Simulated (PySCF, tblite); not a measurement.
# C2H2O2, a complex of two parts: infrared bands, NMR shifts, interaction energy, spin-spin couplings, K edges and electronic excitations, part 2 of 3

tblite 0.8.0 and PySCF 2.14.0. Atoms count from 0, parts from 1. Earlier steps stand in the parts before.

## Step 6: Interaction energy: PBE0-D3(BJ)/def2-TZVPD

Job settings and geometry (Å):

```
{"job": {"kind": "inter", "xc": "PBE0", "basis": "def2-TZVPD", "disp": "d3bj", "pairs": false}, "charge": 0, "multiplicity": 1, "parts": [{"atoms": "0-3", "charge": 0, "multiplicity": 1}, {"atoms": "4-5", "charge": 0, "multiplicity": 1}]}
C     -0.169278     0.341710     0.043310
O      0.839981    -0.159196    -0.367340
H     -1.110811     0.347434    -0.555167
H     -0.218374     0.829142     1.044996
C     -0.020694    -1.231661    -3.232789
O     -1.018528    -0.780442    -2.953551
```

Level: PBE0-D3(BJ)/def2-TZVPD interaction energy, counterpoise and uncorrected, gas phase.

What it wrote:

```text
part 1, own basis, geometry of the cluster
coarse grid: 3416 points
cycle   1  E = -114.3194386997  dE =  2.099e-01  |g| = 7.148e-01  |ddm| = 1.357e+00
cycle   2  E = -113.9085113984  dE =  4.109e-01  |g| = 1.611e+00  |ddm| = 1.034e+00
cycle   3  E = -114.4209980212  dE = -5.125e-01  |g| = 3.348e-02  |ddm| = 7.063e-01
cycle   4  E = -114.4211677835  dE = -1.698e-04  |g| = 2.304e-02  |ddm| = 4.164e-02
cycle   5  E = -114.4212799113  dE = -1.121e-04  |g| = 5.748e-03  |ddm| = 1.316e-02
cycle   6  E = -114.4212863324  dE = -6.421e-06  |g| = 1.329e-03  |ddm| = 3.212e-03
final grid: 33160 points
cycle   7  E = -114.4194322609  dE =  2.271e-06  |g| = 1.069e-02  |ddm| = 4.214e-02
cycle   8  E = -114.4193646954  dE =  6.757e-05  |g| = 2.200e-02  |ddm| = 1.290e-02
cycle   9  E = -114.4194523485  dE = -8.765e-05  |g| = 6.841e-04  |ddm| = 9.100e-03
cycle  10  E = -114.4194524477  dE = -9.915e-08  |g| = 1.168e-04  |ddm| = 4.053e-04
cycle  11  E = -114.4194524507  dE = -3.049e-09  |g| = 1.329e-05  |ddm| = 8.376e-05
cycle  12  E = -114.4194524508  dE = -3.968e-11  |g| = 1.142e-06  |ddm| = 1.070e-05
converged SCF energy = -114.4194524508

part 2, own basis, geometry of the cluster
coarse grid: 2176 points
cycle   1  E = -113.1769479607  dE =  1.943e-01  |g| = 5.484e-01  |ddm| = 1.155e+00
cycle   2  E = -112.9192094598  dE =  2.577e-01  |g| = 1.311e+00  |ddm| = 7.477e-01
cycle   3  E = -113.2310110236  dE = -3.118e-01  |g| = 2.359e-02  |ddm| = 5.189e-01
cycle   4  E = -113.2311363552  dE = -1.253e-04  |g| = 9.049e-03  |ddm| = 2.755e-02
cycle   5  E = -113.2311547607  dE = -1.841e-05  |g| = 1.495e-03  |ddm| = 6.375e-03
cycle   6  E = -113.2311551349  dE = -3.742e-07  |g| = 1.877e-04  |ddm| = 6.557e-04
final grid: 22416 points
cycle   7  E = -113.2311485037  dE =  3.843e-06  |g| = 1.036e-02  |ddm| = 2.022e-02
cycle   8  E = -113.2310768944  dE =  7.161e-05  |g| = 2.260e-02  |ddm| = 1.262e-02
cycle   9  E = -113.2311668535  dE = -8.996e-05  |g| = 2.432e-04  |ddm| = 8.968e-03
cycle  10  E = -113.2311668646  dE = -1.105e-08  |g| = 1.194e-05  |ddm| = 1.213e-04
cycle  11  E = -113.2311668646  dE = -1.819e-11  |g| = 4.814e-06  |ddm| = 1.045e-05
converged SCF energy = -113.2311668646

part 1, own basis, relaxed alone
coarse grid: 3416 points
cycle   1  E = -114.3196710161  dE =  2.100e-01  |g| = 7.144e-01  |ddm| = 1.358e+00
cycle   2  E = -113.9100976149  dE =  4.096e-01  |g| = 1.609e+00  |ddm| = 1.032e+00
cycle   3  E = -114.4210729265  dE = -5.110e-01  |g| = 3.342e-02  |ddm| = 7.040e-01
cycle   4  E = -114.4212422193  dE = -1.693e-04  |g| = 2.300e-02  |ddm| = 4.125e-02
cycle   5  E = -114.4213539860  dE = -1.118e-04  |g| = 5.734e-03  |ddm| = 1.316e-02
cycle   6  E = -114.4213603816  dE = -6.396e-06  |g| = 1.322e-03  |ddm| = 3.208e-03
final grid: 33160 points
cycle   7  E = -114.4194269614  dE =  1.538e-06  |g| = 1.062e-02  |ddm| = 4.204e-02
cycle   8  E = -114.4193602980  dE =  6.666e-05  |g| = 2.186e-02  |ddm| = 1.280e-02
cycle   9  E = -114.4194468306  dE = -8.653e-05  |g| = 6.724e-04  |ddm| = 9.039e-03
cycle  10  E = -114.4194469266  dE = -9.595e-08  |g| = 1.134e-04  |ddm| = 4.028e-04
cycle  11  E = -114.4194469295  dE = -2.888e-09  |g| = 1.454e-05  |ddm| = 9.163e-05
cycle  12  E = -114.4194469295  dE = -4.749e-11  |g| = 1.216e-06  |ddm| = 1.343e-05
converged SCF energy = -114.4194469295

part 2, own basis, relaxed alone
coarse grid: 2176 points
cycle   1  E = -113.1773717145  dE =  1.970e-01  |g| = 5.471e-01  |ddm| = 1.156e+00
cycle   2  E = -112.9236197675  dE =  2.538e-01  |g| = 1.303e+00  |ddm| = 7.441e-01
cycle   3  E = -113.2310566427  dE = -3.074e-01  |g| = 2.381e-02  |ddm| = 5.160e-01
cycle   4  E = -113.2311847351  dE = -1.281e-04  |g| = 9.081e-03  |ddm| = 2.765e-02
cycle   5  E = -113.2312032783  dE = -1.854e-05  |g| = 1.496e-03  |ddm| = 6.407e-03
cycle   6  E = -113.2312036529  dE = -3.746e-07  |g| = 1.845e-04  |ddm| = 6.526e-04
final grid: 22416 points
cycle   7  E = -113.2311890909  dE =  3.470e-06  |g| = 1.040e-02  |ddm| = 1.933e-02
cycle   8  E = -113.2311173828  dE =  7.171e-05  |g| = 2.264e-02  |ddm| = 1.266e-02
cycle   9  E = -113.2312075863  dE = -9.020e-05  |g| = 2.393e-04  |ddm| = 8.986e-03
cycle  10  E = -113.2312075971  dE = -1.079e-08  |g| = 1.354e-05  |ddm| = 1.179e-04
cycle  11  E = -113.2312075971  dE = -2.422e-11  |g| = 5.068e-06  |ddm| = 1.064e-05
converged SCF energy = -113.2312075971

cluster
final grid: 55576 points
cycle   1  E = -227.6514604963  dE = -8.107e-04  |g| = 2.739e-02  |ddm| = 2.617e-01
cycle   2  E = -227.6509773989  dE =  4.831e-04  |g| = 5.959e-02  |ddm| = 4.103e-02
cycle   3  E = -227.6516169129  dE = -6.395e-04  |g| = 2.501e-03  |ddm| = 2.462e-02
cycle   4  E = -227.6516182877  dE = -1.375e-06  |g| = 8.104e-04  |ddm| = 2.306e-03
cycle   5  E = -227.6516183411  dE = -5.337e-08  |g| = 7.261e-04  |ddm| = 7.654e-04
cycle   6  E = -227.6516184375  dE = -9.640e-08  |g| = 1.167e-04  |ddm| = 3.947e-04
cycle   7  E = -227.6516184401  dE = -2.662e-09  |g| = 2.087e-05  |ddm| = 7.688e-05
cycle   8  E = -227.6516184402  dE = -9.356e-11  |g| = 3.591e-06  |ddm| = 1.618e-05
converged SCF energy = -227.6516184402

part 1 in the basis of the cluster
final grid: 55576 points
cycle   1  E = -114.4194747100  dE = -2.242e-05  |g| = 2.492e-04  |ddm| = 2.504e-01
cycle   2  E = -114.4194747571  dE = -4.705e-08  |g| = 7.573e-05  |ddm| = 1.123e-02
cycle   3  E = -114.4194747554  dE =  1.688e-09  |g| = 1.289e-04  |ddm| = 5.733e-04
cycle   4  E = -114.4194747583  dE = -2.952e-09  |g| = 1.134e-05  |ddm| = 8.136e-05
cycle   5  E = -114.4194747584  dE = -2.865e-11  |g| = 8.900e-07  |ddm| = 7.482e-06
converged SCF energy = -114.4194747584

part 2 in the basis of the cluster
final grid: 55576 points
cycle   1  E = -113.2311829352  dE = -1.598e-05  |g| = 1.693e-04  |ddm| = 8.014e-02
cycle   2  E = -113.2311829452  dE = -1.003e-08  |g| = 6.636e-05  |ddm| = 2.604e-03
cycle   3  E = -113.2311829438  dE =  1.360e-09  |g| = 1.109e-04  |ddm| = 1.193e-04
cycle   4  E = -113.2311829460  dE = -2.180e-09  |g| = 3.616e-06  |ddm| = 5.128e-05
cycle   5  E = -113.2311829460  dE = -2.785e-12  |g| = 4.200e-07  |ddm| = 3.321e-06
converged SCF energy = -113.2311829460

Interaction energy (kcal/mol)
  counterpoise       -1.274
  uncorrected        -1.298
  dispersion part    -0.671
  deformation         0.022
  binding            -1.252

Decomposition of the uncorrected value (kcal/mol)
  electrostatic      -1.284
  Pauli               1.265
  orbital            -0.608
  dispersion         -0.671

Charge of each part in the cluster: 0.004 -0.004
```

Run time: 28 s. Hardware: 1 thread of Intel Xeon at 2.50GHz, shared host; peak memory 0.57 GiB.

Contacts at this geometry (a selection, picked against the atoms' radii; other short pairs can be missing):

```
  atoms  distance (Å)  kind (by distance and angle)  angle (°)
O1···C4          3.18     at van der Waals distance          –
```

The decomposition goes in steps from the parts' own densities: electrostatics between them unchanged, then the rise on making their orbitals orthogonal (called Pauli here; it holds the exchange-correlation between the parts too, so it can be small or negative at long range), then orbital relaxation, then the dispersion term. Charges of the parts share the cluster's density out in proportion to the parts' own densities.

The SCF energies in the log hold no dispersion term; the tabulated energies do.

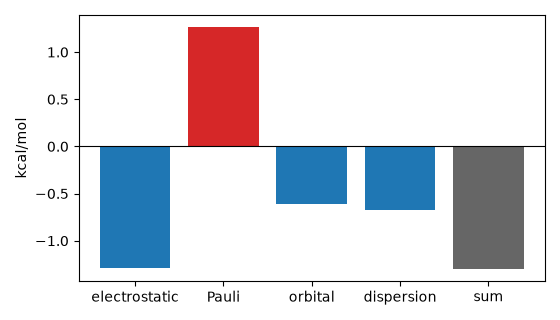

The terms of the uncorrected interaction energy.

The parts:

```
part     SMILES  deformation (kcal/mol)  HOMO alone (eV)  charge in the cluster (e)
   1        C=O                    0.00            -7.86                      0.004
   2  [C-]#[O+]                    0.03           -10.74                     -0.004
```

## Step 7: Spin-spin couplings: B3LYP/pcJ-1

Job settings and geometry (Å):

```
{"job": {"kind": "j", "xc": "B3LYP", "basis": "pcJ-1"}, "charge": 0, "multiplicity": 1, "parts": [{"atoms": "0-3", "charge": 0, "multiplicity": 1}, {"atoms": "4-5", "charge": 0, "multiplicity": 1}]}
C     -0.169278     0.341710     0.043310
O      0.839981    -0.159196    -0.367340
H     -1.110811     0.347434    -0.555167
H     -0.218374     0.829142     1.044996
C     -0.020694    -1.231661    -3.232789
O     -1.018528    -0.780442    -2.953551
```

With the program's defaults for keys left out, this is: B3LYP/pcJ-1 indirect spin-spin coupling, non-relativistic, gas phase.

What it wrote:

```text
coarse grid: 5584 points
cycle   1  E = -227.6108380096  dE =  3.989e-01  |g| = 9.439e-01  |ddm| = 2.031e+00
cycle   2  E = -226.8595770447  dE =  7.513e-01  |g| = 2.194e+00  |ddm| = 1.886e+00
cycle   3  E = -227.7737056436  dE = -9.141e-01  |g| = 7.209e-02  |ddm| = 1.454e+00
cycle   4  E = -227.7736419850  dE =  6.366e-05  |g| = 8.230e-02  |ddm| = 1.045e-01
cycle   5  E = -227.7747460045  dE = -1.104e-03  |g| = 2.733e-02  |ddm| = 4.982e-02
cycle   6  E = -227.7748807869  dE = -1.348e-04  |g| = 4.596e-03  |ddm| = 1.326e-02
cycle   7  E = -227.7748849441  dE = -4.157e-06  |g| = 1.012e-03  |ddm| = 3.761e-03
final grid: 55576 points
cycle   8  E = -227.8274908700  dE = -9.683e-05  |g| = 7.588e-03  |ddm| = 8.572e-03
cycle   9  E = -227.8274576319  dE =  3.324e-05  |g| = 1.550e-02  |ddm| = 9.426e-03
cycle  10  E = -227.8274996445  dE = -4.201e-05  |g| = 1.052e-03  |ddm| = 7.261e-03
cycle  11  E = -227.8274998140  dE = -1.695e-07  |g| = 4.834e-04  |ddm| = 8.857e-04
cycle  12  E = -227.8274998522  dE = -3.821e-08  |g| = 2.484e-04  |ddm| = 3.075e-04
cycle  13  E = -227.8274998630  dE = -1.076e-08  |g| = 1.884e-05  |ddm| = 1.366e-04
cycle  14  E = -227.8274998630  dE = -6.662e-11  |g| = 2.916e-06  |ddm| = 1.328e-05
converged SCF energy = -227.8274998630

Indirect spin-spin couplings (Hz)
  i      j    bonds     total        FC       PSO       DSO        SD
  0 C    1 O    1     33.330    13.130    22.885    -0.008    -2.676
  0 C    2 H    1    184.107   183.808    -0.886     0.723     0.462
  0 C    3 H    1    182.424   182.167    -0.849     0.676     0.429
  0 C    5 O   99     -0.842    -0.869     0.016    -0.011     0.022
  1 O    2 H    2     -2.108    -5.229     3.427     0.451    -0.757
  1 O    3 H    2     -2.893    -6.031     3.420     0.472    -0.754
  1 O    4 C   99     -1.868    -1.831     0.018    -0.019    -0.037
  2 H    3 H    2     44.622    44.377     3.132    -3.140     0.254
  2 H    5 O   99     -0.161    -0.144     0.130    -0.227     0.080
  3 H    5 O   99     -0.473    -0.502    -0.090     0.113     0.007
  4 C    5 O    1     21.297    12.440    14.871     0.081    -6.094

== part 1 alone, relaxed ==
coarse grid: 3416 points
cycle   1  E = -114.3716139708  dE =  2.092e-01  |g| = 7.607e-01  |ddm| = 1.508e+00
cycle   2  E = -113.8660028026  dE =  5.056e-01  |g| = 1.766e+00  |ddm| = 1.876e+00
cycle   3  E = -114.4823348645  dE = -6.163e-01  |g| = 5.049e-02  |ddm| = 1.484e+00
cycle   4  E = -114.4826886512  dE = -3.538e-04  |g| = 3.517e-02  |ddm| = 5.865e-02
cycle   5  E = -114.4829602304  dE = -2.716e-04  |g| = 7.040e-03  |ddm| = 2.287e-02
cycle   6  E = -114.4829698218  dE = -9.591e-06  |g| = 1.393e-03  |ddm| = 5.692e-03
final grid: 33160 points
cycle   7  E = -114.5083338052  dE = -4.791e-05  |g| = 6.337e-03  |ddm| = 6.265e-03
cycle   8  E = -114.5083089573  dE =  2.485e-05  |g| = 1.322e-02  |ddm| = 8.710e-03
cycle   9  E = -114.5083403218  dE = -3.136e-05  |g| = 7.431e-04  |ddm| = 6.798e-03
cycle  10  E = -114.5083404171  dE = -9.529e-08  |g| = 2.645e-04  |ddm| = 7.342e-04
cycle  11  E = -114.5083404326  dE = -1.558e-08  |g| = 1.518e-05  |ddm| = 1.921e-04
cycle  12  E = -114.5083404327  dE = -5.105e-11  |g| = 1.787e-06  |ddm| = 1.560e-05
converged SCF energy = -114.5083404327

Indirect spin-spin couplings (Hz)
  i      j    bonds     total        FC       PSO       DSO        SD
  0 C    1 O    1     33.136    13.002    22.871     0.001    -2.738
  0 C    2 H    1    182.482   182.208    -0.794     0.644     0.424
  0 C    3 H    1    182.327   182.051    -0.792     0.644     0.423
  1 O    2 H    2     -2.593    -5.754     3.444     0.493    -0.775
  1 O    3 H    2     -2.608    -5.768     3.446     0.492    -0.777
  2 H    3 H    2     45.416    45.203     3.262    -3.306     0.257

== part 2 alone, relaxed ==
coarse grid: 2176 points
cycle   1  E = -113.2298906379  dE =  1.935e-01  |g| = 5.872e-01  |ddm| = 1.371e+00
cycle   2  E = -112.8924515485  dE =  3.374e-01  |g| = 1.482e+00  |ddm| = 7.918e-01
cycle   3  E = -113.2895165150  dE = -3.971e-01  |g| = 3.612e-02  |ddm| = 6.132e-01
cycle   4  E = -113.2898050316  dE = -2.885e-04  |g| = 1.206e-02  |ddm| = 5.467e-02
cycle   5  E = -113.2898367502  dE = -3.172e-05  |g| = 2.038e-03  |ddm| = 1.165e-02
cycle   6  E = -113.2898374226  dE = -6.724e-07  |g| = 2.511e-04  |ddm| = 9.375e-04
final grid: 22416 points
cycle   7  E = -113.3170454320  dE = -4.688e-05  |g| = 5.597e-03  |ddm| = 5.854e-03
cycle   8  E = -113.3170239055  dE =  2.153e-05  |g| = 1.234e-02  |ddm| = 7.148e-03
cycle   9  E = -113.3170501750  dE = -2.627e-05  |g| = 4.605e-04  |ddm| = 5.259e-03
cycle  10  E = -113.3170502142  dE = -3.919e-08  |g| = 4.539e-05  |ddm| = 2.329e-04
cycle  11  E = -113.3170502146  dE = -3.957e-10  |g| = 8.261e-06  |ddm| = 3.472e-05
converged SCF energy = -113.3170502146

Indirect spin-spin couplings (Hz)
  i      j    bonds     total        FC       PSO       DSO        SD
  0 C    1 O    1     21.271    12.487    14.967     0.093    -6.277
```

Wall time 21 s (1 thread of Intel Xeon at 2.50GHz, shared host); peak memory 0.47 GiB.

A choice of the couplings up to four bonds, sorted by the number of bonds; isotopes 13C, 1H, 17O:

```
 pair  bonds  J (Hz)  Fermi contact (Hz)
C0–H2      1   184.1               183.8
C0–H3      1   182.4               182.2
C0–O1      1    33.3                13.1
C4–O5      1    21.3                12.4
H2–H3      2    44.6                44.4
O1–H3      2    -2.9                -6.0
O1–H2      2    -2.1                -5.2
```

Quadrupole couplings from the field gradients of the same density:

```
atom  isotope  eQq/h (MHz)     η
  O1      17O         12.9  0.69
  O5      17O        3.972  0.08
```

What binding changes (parts relaxed alone, same level, their own basis):

```
 pair  alone (Hz)  in the cluster  change (Hz)
C0–H2       182.5           184.1         +1.6
H2–H3        45.4            44.6         -0.8
O1–H2        -2.6            -2.1         +0.5
O1–H3        -2.6            -2.9         -0.3
C0–O1        33.1            33.3         +0.2
C0–H3       182.3           182.4         +0.1
```

## Step 8: K-edge absorption: BHandHLYP/aug-pcX-1+pcseg-1

Job settings and geometry (Å):

```
{"job": {"kind": "xas", "xc": "BHandHLYP", "basis": {"default": "aug-pcX-1", "H": "pcseg-1"}}, "charge": 0, "multiplicity": 1, "parts": [{"atoms": "0-3", "charge": 0, "multiplicity": 1}, {"atoms": "4-5", "charge": 0, "multiplicity": 1}]}
C     -0.169278     0.341710     0.043310
O      0.839981    -0.159196    -0.367340
H     -1.110811     0.347434    -0.555167
H     -0.218374     0.829142     1.044996
C     -0.020694    -1.231661    -3.232789
O     -1.018528    -0.780442    -2.953551
```

With the program's defaults for keys left out, this is: core-valence-separated TDA BHandHLYP/aug-pcX-1 H:pcseg-1, K edges, non-relativistic, gas phase.

What it wrote:

```text
coarse grid: 5584 points
cycle   1  E = -227.4929837515  dE =  3.416e-01  |g| = 8.654e-01  |ddm| = 2.062e+00
cycle   2  E = -227.2766905136  dE =  2.163e-01  |g| = 1.431e+00  |ddm| = 1.075e+00
cycle   3  E = -227.6409862059  dE = -3.643e-01  |g| = 3.295e-02  |ddm| = 6.757e-01
cycle   4  E = -227.6412209426  dE = -2.347e-04  |g| = 2.268e-02  |ddm| = 4.459e-02
cycle   5  E = -227.6412931208  dE = -7.218e-05  |g| = 1.345e-02  |ddm| = 1.466e-02
cycle   6  E = -227.6413248428  dE = -3.172e-05  |g| = 2.290e-03  |ddm| = 7.166e-03
cycle   7  E = -227.6413267352  dE = -1.892e-06  |g| = 8.518e-04  |ddm| = 2.524e-03
final grid: 55576 points
cycle   8  E = -227.6738085118  dE = -5.268e-05  |g| = 2.668e-03  |ddm| = 7.603e-03
cycle   9  E = -227.6738076362  dE =  8.756e-07  |g| = 3.279e-03  |ddm| = 2.372e-03
cycle  10  E = -227.6738093993  dE = -1.763e-06  |g| = 3.874e-04  |ddm| = 1.608e-03
cycle  11  E = -227.6738094276  dE = -2.829e-08  |g| = 1.058e-04  |ddm| = 2.154e-04
cycle  12  E = -227.6738094296  dE = -1.926e-09  |g| = 4.830e-05  |ddm| = 6.741e-05
cycle  13  E = -227.6738094300  dE = -4.086e-10  |g| = 1.944e-05  |ddm| = 3.100e-05
converged SCF energy = -227.6738094300

C K edge
   eV          f      from atoms
  282.863   0.07648   C0
  283.441   0.08926   C4
  283.472   0.09091   C4
  288.216   0.01280   C0
  289.007   0.00001   C4
  289.112   0.03445   C0
  289.568   0.00072   C0
  289.586   0.00360   C0
  289.702   0.00634   C4
  289.916   0.00181   C0
  289.965   0.01057   C0
  290.347   0.00065   C4

O K edge
   eV          f      from atoms
  528.147   0.05453   O1
  531.555   0.04574   O5
  531.677   0.04510   O5
  534.278   0.00099   O1
  534.529   0.00018   O1
  534.539   0.00188   O1
  535.022   0.00285   O1
  535.533   0.00032   O1
  535.700   0.00015   O1
  535.906   0.00011   O5
  536.353   0.00249   O5
  536.447   0.00312   O1

== part 1 alone, relaxed ==
coarse grid: 3416 points
cycle   1  E = -114.3111738643  dE =  1.867e-01  |g| = 6.963e-01  |ddm| = 1.594e+00
cycle   2  E = -114.1608914657  dE =  1.503e-01  |g| = 1.172e+00  |ddm| = 8.902e-01
cycle   3  E = -114.4103670842  dE = -2.495e-01  |g| = 2.672e-02  |ddm| = 5.669e-01
cycle   4  E = -114.4105945053  dE = -2.274e-04  |g| = 1.133e-02  |ddm| = 3.190e-02
cycle   5  E = -114.4106259182  dE = -3.141e-05  |g| = 4.114e-03  |ddm| = 9.575e-03
cycle   6  E = -114.4106308978  dE = -4.980e-06  |g| = 1.230e-03  |ddm| = 3.597e-03
final grid: 33160 points
cycle   7  E = -114.4262182548  dE = -2.641e-05  |g| = 2.317e-03  |ddm| = 5.955e-03
cycle   8  E = -114.4262174351  dE =  8.197e-07  |g| = 3.078e-03  |ddm| = 2.278e-03
cycle   9  E = -114.4262190311  dE = -1.596e-06  |g| = 2.320e-04  |ddm| = 1.446e-03
cycle  10  E = -114.4262190426  dE = -1.148e-08  |g| = 6.833e-05  |ddm| = 1.642e-04
cycle  11  E = -114.4262190437  dE = -1.118e-09  |g| = 2.140e-05  |ddm| = 4.671e-05
cycle  12  E = -114.4262190438  dE = -1.690e-10  |g| = 1.509e-06  |ddm| = 2.598e-05
converged SCF energy = -114.4262190438

C K edge
   eV          f      from atoms
  282.897   0.07645   C0
  288.172   0.01322   C0
  288.954   0.03829   C0
  289.644   0.00075   C0
  289.914   0.01148   C0
  291.149   0.00329   C0
  292.299   0.02275   C0
  292.637   0.00000   C0

O K edge
   eV          f      from atoms
  528.114   0.05481   O1
  534.366   0.00108   O1
  534.790   0.00240   O1
  535.230   0.00003   O1
  535.658   0.00028   O1
  537.060   0.01752   O1
  537.139   0.01129   O1
  537.512   0.00115   O1

== part 2 alone, relaxed ==
coarse grid: 2176 points
cycle   1  E = -113.1739589773  dE =  1.554e-01  |g| = 5.377e-01  |ddm| = 1.243e+00
cycle   2  E = -113.0756012910  dE =  9.836e-02  |g| = 9.375e-01  |ddm| = 6.092e-01
cycle   3  E = -113.2288768528  dE = -1.533e-01  |g| = 1.861e-02  |ddm| = 3.925e-01
cycle   4  E = -113.2289480824  dE = -7.123e-05  |g| = 6.112e-03  |ddm| = 2.529e-02
cycle   5  E = -113.2289546884  dE = -6.606e-06  |g| = 8.376e-04  |ddm| = 4.106e-03
final grid: 22416 points
cycle   6  E = -113.2457868475  dE = -2.600e-05  |g| = 2.502e-03  |ddm| = 4.976e-03
cycle   7  E = -113.2457854644  dE =  1.383e-06  |g| = 3.772e-03  |ddm| = 2.578e-03
cycle   8  E = -113.2457878520  dE = -2.388e-06  |g| = 1.299e-04  |ddm| = 1.595e-03
cycle   9  E = -113.2457878560  dE = -4.000e-09  |g| = 3.865e-05  |ddm| = 1.085e-04
cycle  10  E = -113.2457878563  dE = -2.800e-10  |g| = 1.614e-05  |ddm| = 3.040e-05
converged SCF energy = -113.2457878563

C K edge
   eV          f      from atoms
  283.442   0.08865   C0
  283.442   0.08865   C0
  289.762   0.00745   C0
  290.559   0.00650   C0
  290.559   0.00650   C0
  290.560   0.00047   C0
  293.026   0.00078   C0
  293.606   0.00000   C0

O K edge
   eV          f      from atoms
  531.554   0.04612   O1
  531.554   0.04612   O1
  536.612   0.00213   O1
  538.013   0.00030   O1
  538.013   0.00030   O1
  538.331   0.00108   O1
  539.731   0.00558   O1
  540.013   0.00570   O1
```

It took 15 s on 1 thread of Intel Xeon at 2.50GHz, shared host; peak memory 0.5 GiB.

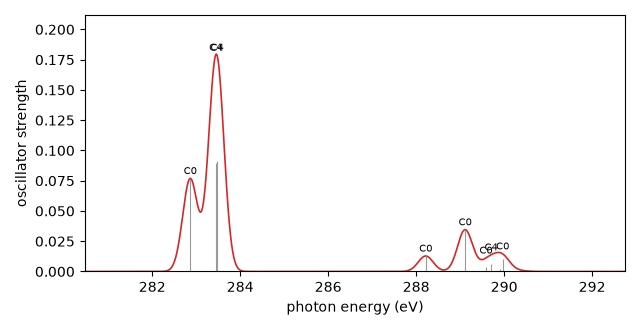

The C K edge. Lines are broadened to a width of 0.40 eV (Gaussian).

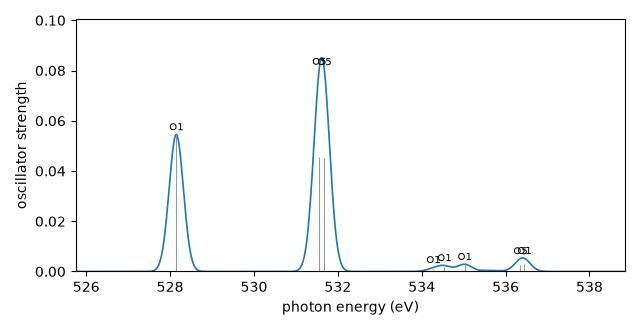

The O K edge. Lines are broadened to a width of 0.40 eV (Gaussian).

[end of part 2 of 3]
